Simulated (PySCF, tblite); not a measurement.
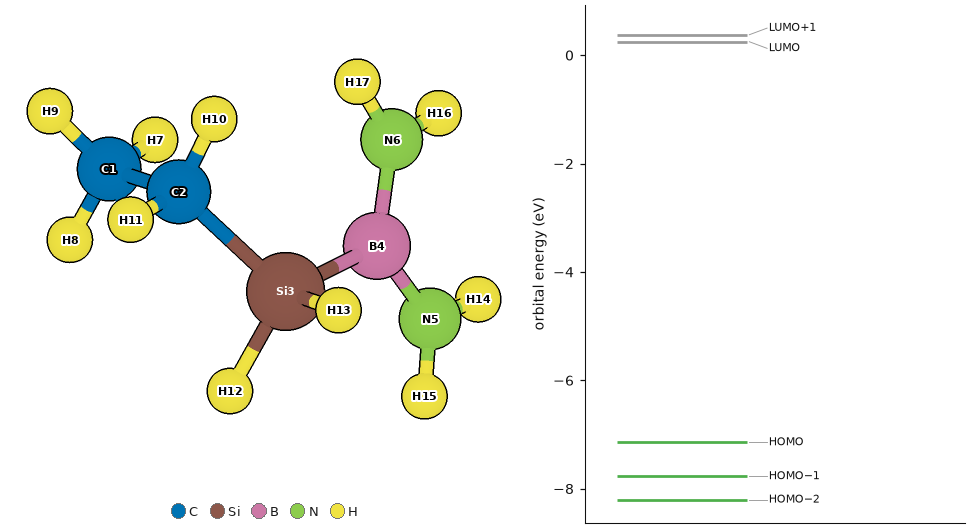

C₂H₁₁BN₂Si, SMILES CC[SiH2]B(N)N. Kohn-Sham orbital energies near the frontier, PBE0/def2-SVPD in PySCF, at a GFN2-xTB geometry (a minimum by its frequencies), isolated molecule; empty levels in grey, levels within 0.03 eV side by side.

> Where do the frontier orbitals lie?

HOMO at −7.15 eV, LUMO at 0.25 eV, 7.40 eV apart.

> List the levels with the atoms that carry most of them (a dash for levels above zero or within 0.03 eV of another, where shares mean little).

```csv
orbital,energy (eV),Löwdin shares
LUMO+1,0.38,–
LUMO,0.25,–
HOMO,−7.15,"N5/N6 40 % each, B4 9 %"
HOMO−1,−7.77,"C2 28 %, Si3 25 %, B4 14 %"
HOMO−2,−8.20,"Si3 30 %, B4 15 %, H13 14 %"
```

Note: the tight-binding geometry is rougher than a DFT one and adds to the error; one conformer of a flexible molecule; empty levels above zero depend strongly on the basis.

Wall time with 17 atoms in the input: TDDFT PBE0/def2-SVPD in PySCF, 53 s, on one thread of Arm Neoverse V2. Time covers all that its run computed. The hosts were shared with other jobs.
